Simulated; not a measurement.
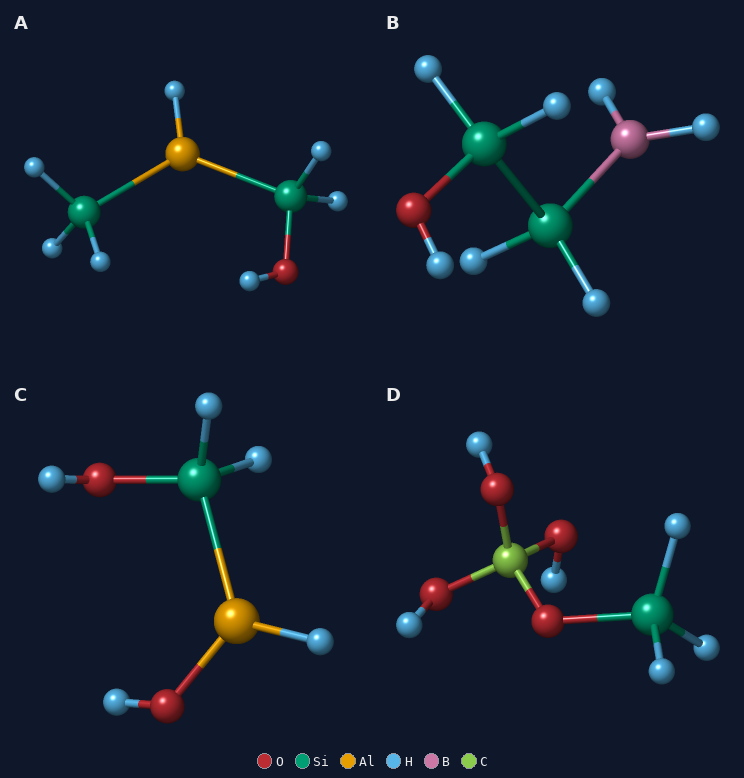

Figure made from data computed with an electronic-structure code.

```xyz
11
charge 0, multiplicity 1
O    -1.3768    1.9869    0.2686
Si    0.1231    1.7741    0.9509
Al    0.9677   -0.5198    0.6052
Si   -0.1480   -1.9314   -1.0772
H    -1.5209    1.6005   -0.5960
H    -0.0547    2.1148    2.3890
H     1.1031    2.7652    0.4013
H     2.2020   -1.1036    1.4231
H    -1.0995   -1.1429   -1.9160
H     0.8139   -2.5905   -2.0068
H    -0.9445   -3.0101   -0.4215
```

Which picture belongs to the input above?

Answer. A. The file holds AlH7OSi2, `O[SiH2][AlH][SiH3]`.

Cost: 4 timed runs behind this (inputs of 9 to 12 atoms) took 2.5 to 48 s of wall time each, on 2 to 4 threads of Arm Neoverse V1 or Arm Neoverse V2. The hosts were shared, and the program was a development build.
